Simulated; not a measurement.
C2H5AlBBr

Input

```
crystal:
  periodic: [false, false, false]
  atoms:
    - {symbol: C, position_ang: [0.564810, -1.101401, 0.617376]}
    - {symbol: C, position_ang: [0.036809, 0.573733, -1.698025]}
    - {symbol: Al, position_ang: [-0.593734, -0.555471, 2.024558]}
    - {symbol: B, position_ang: [0.374230, -0.347478, -0.527581]}
    - {symbol: Br, position_ang: [-2.051754, 1.169449, 1.632575]}
    - {symbol: H, position_ang: [-0.636549, -1.199696, 3.461186]}
    - {symbol: H, position_ang: [-0.766059, 1.251594, -1.355273]}
    - {symbol: H, position_ang: [0.893955, 1.194476, -2.004660]}
    - {symbol: H, position_ang: [1.255261, -1.924850, 0.814187]}
    - {symbol: H, position_ang: [-0.340230, 0.020153, -2.572930]}
basis:
  gaussian:
    orbitals: def2-TZVPD
hamiltonian:
  xc: pbe0
output: {forces: true, orbitals: {seedname: orbitals}}
```

Launched as:

```sh
dft run input.yaml --threads 2 --pin off --max-ram 4350MiB --events-out events.jsonl --progress --plain --runs-dir runs
```

Geometry: B3LYP-D3(BJ)/def2-SVP.

The calculation used an electronic-structure code, isolated molecule in a Gaussian basis; Kohn-Sham density functional theory, functional PBE0.

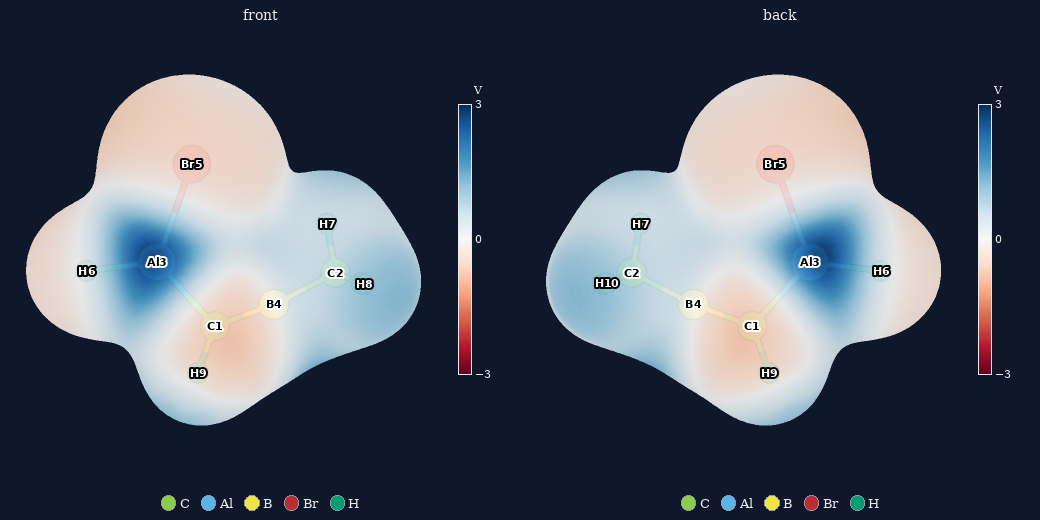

Figure 1. The molecular electrostatic potential painted on the density surface at 0.002 e/bohr³, seen from the front and from behind; red is negative and blue positive.

> Which sites attract a positive test charge, and which a negative one?

A positive charge is drawn to the negative regions and a negative charge to the positive ones. The most negative region (about −0.7 V, or −16 kcal/mol for a unit charge) lies over the π face of C1, the most positive (about +2.7 V, or +62 kcal/mol for a unit charge) over Al3.

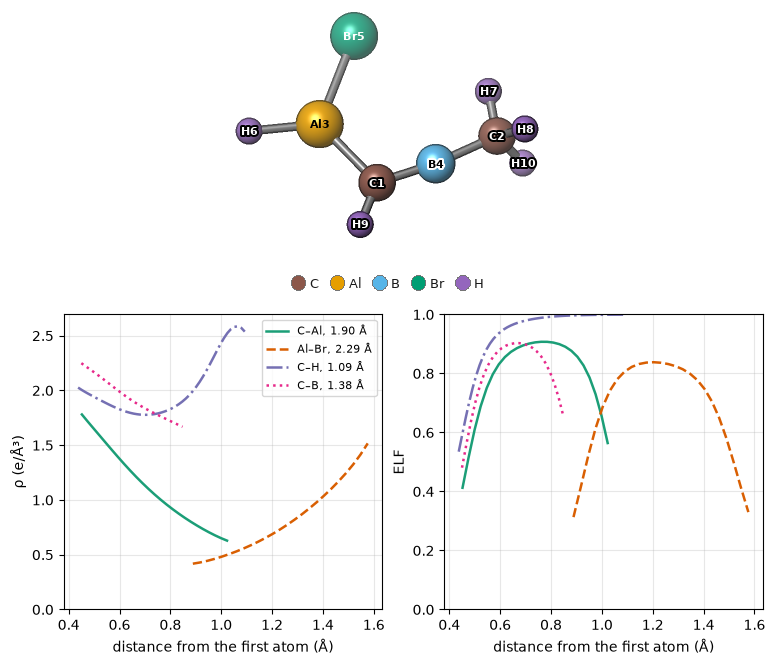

Figure 2. Total electron density and electron localisation function along straight lines between neighbouring atoms. The curves leave out the atomic cores. The structure is drawn too.

> Compare the contacts.

C–Al (1.90 Å): ρ is about 0.71 e/Å³ halfway; the ELF peaks at about 0.90 between the atoms: a shared but strongly polarised pair.
Al–Br (2.29 Å): ρ at the midpoint is about 0.62 e/Å³; the ELF peaks at about 0.85 in the valence shell of Br, 1.1 Å from its nucleus, and is about 0.85 at the midpoint.
C–H (1.09 Å): ρ at the midpoint is about 1.9 e/Å³; the ELF climbs to about 1 towards the hydrogen, as it does in any bond to H (a covalent bond by its length).
C–B (1.38 Å): the density is about 1.8 e/Å³ at the midpoint; the ELF peaks at about 0.90 between the atoms, as expected for a covalent bond.

Time and hardware: the run behind this (10 atoms in its input) took 14 s of wall time on 2 threads of Arm Neoverse V1. The host was shared, so the time is rough. The program was a development build.
